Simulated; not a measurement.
# SnTe: electron bands

A single layer of SnTe with a rectangular cell, 3.1 Å from its lowest to its highest nuclei, a = 4.671 Å and b = 4.545 Å in the plane. The bands below were computed with PBE (a plane-wave cutoff of 420 eV and 4 × 4 × 1 k-points). Dots are the computed points. Zero is the top of the valence band.

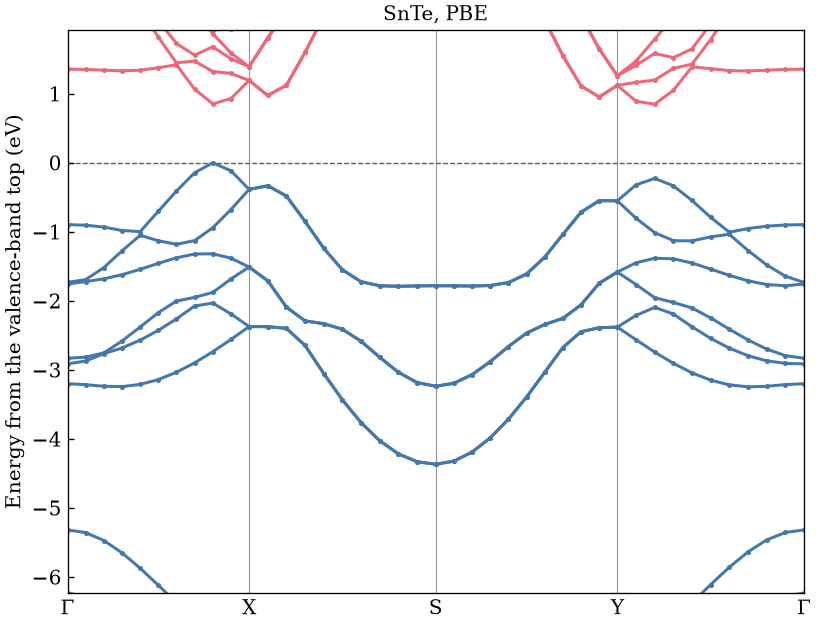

Along this path the valence-band top lies between X and Γ (about 20 % of the way from X) and the conduction-band bottom between Y and Γ (about 20 % of the way from Y). The gap is 0.85 eV, only 6 meV less than the smallest vertical one. Another minimum, between X and Γ (about 20 % of the way from X), lies only 6 meV higher. The top valence bands (6 of them) reach down to −4.4 eV. Spin–orbit coupling is left out.

```
point  highest filled (eV)  lowest empty (eV)  difference (eV)
    Γ                −0.90               1.36             2.25
    X                −0.39               1.19             1.58
    S                −1.78               2.62             4.40
    Y                −0.55               1.12             1.67
```

Some of these levels lie outside the frame of the plot.

The run (SCF and bands, PBE, SnTe, 4 atoms, k-mesh 4×4×1, cutoff 420 eV) took 13 s on 1 × NVIDIA H100 80GB HBM3 (shared by up to 6 runs) with 3 threads of AMD EPYC 7R13 (Zen 3), shared host.
